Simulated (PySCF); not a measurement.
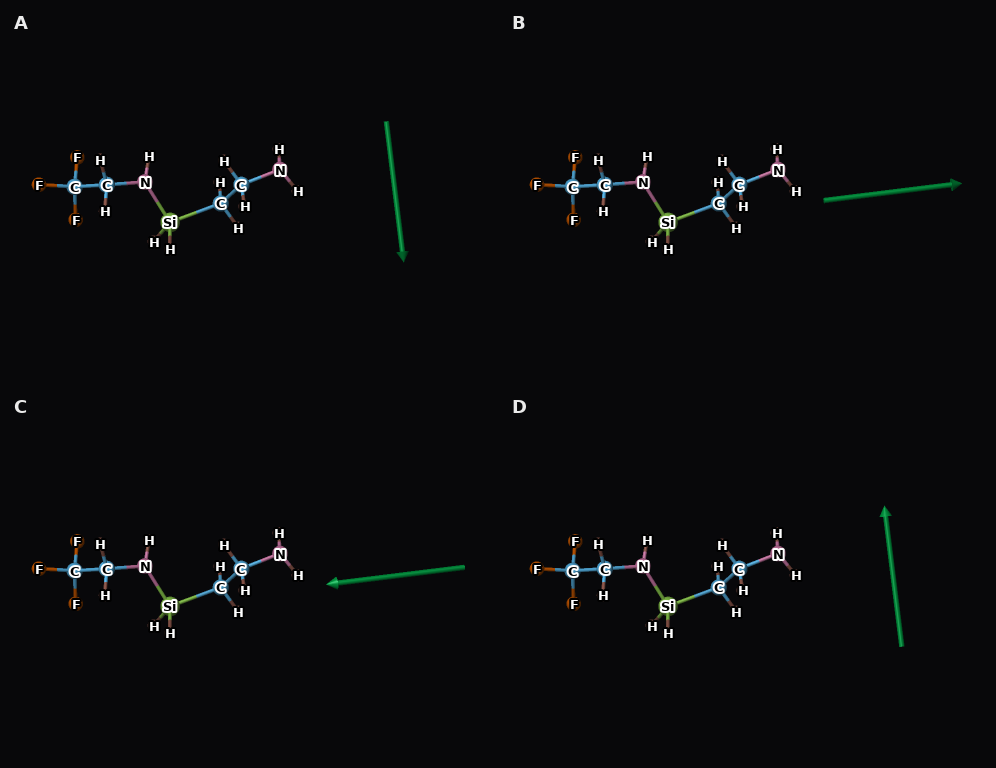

The same molecule four times, each with an arrow. Computed geometry: GFN2-xTB optimisation. No frequency run is at hand to confirm it as a minimum. Method: PBE0/pcSseg-1, gas phase (PySCF 2.14.0).

> Which arrow points along the dipole moment, from the negative to the positive end?

B. The dipole moment is 1.23 D.

The geometry is semi-empirical. Around Si such bond lengths and angles can be off by a tenth of an ångström or more and by several degrees, and values that hang on the shape move with them.

Time and hardware: the PBE0/pcSseg-1 NMR shielding run behind this (21 atoms in its input) needed 49 s (wall time) on one thread of Arm Neoverse V2, with a peak memory of 1 GiB. The host was shared with other jobs.
